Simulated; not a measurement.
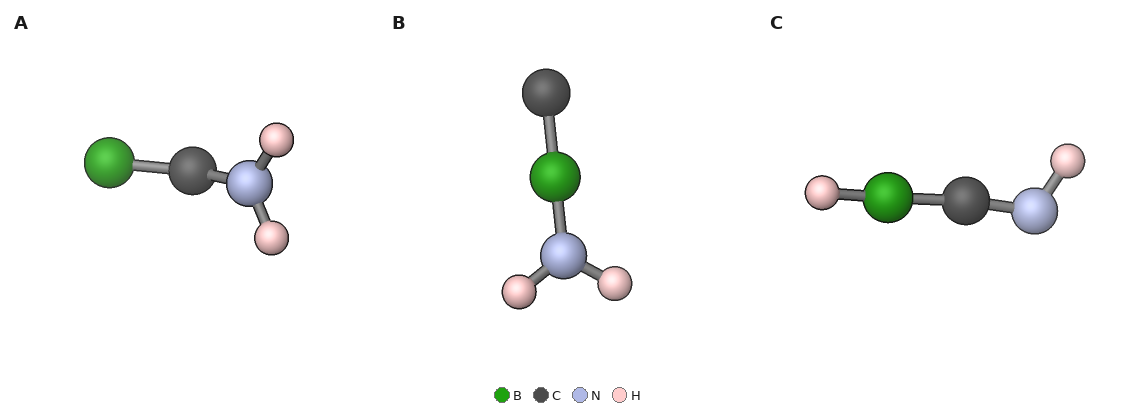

3 stationary structures of one formula. Geometries: PBE0-D4/def2-TZVP. Electronic energies: RHF-CCSD(T) (frozen core)/def2-TZVPP, without zero-point energy. No frequency run is at hand to confirm each as a minimum.

> Which is lowest in energy, and by how much?

C is lowest; B lies 145.7 kJ/mol above it, A lies 193.2 kJ/mol above it.

Cost: 3 timed runs behind this (CCSD(T)/def2-TZVPP; inputs of 5 atoms) took 3.6 to 4.8 s of wall time each, on 2 threads of Arm Neoverse V2. The hosts were shared, and the program was a development build.
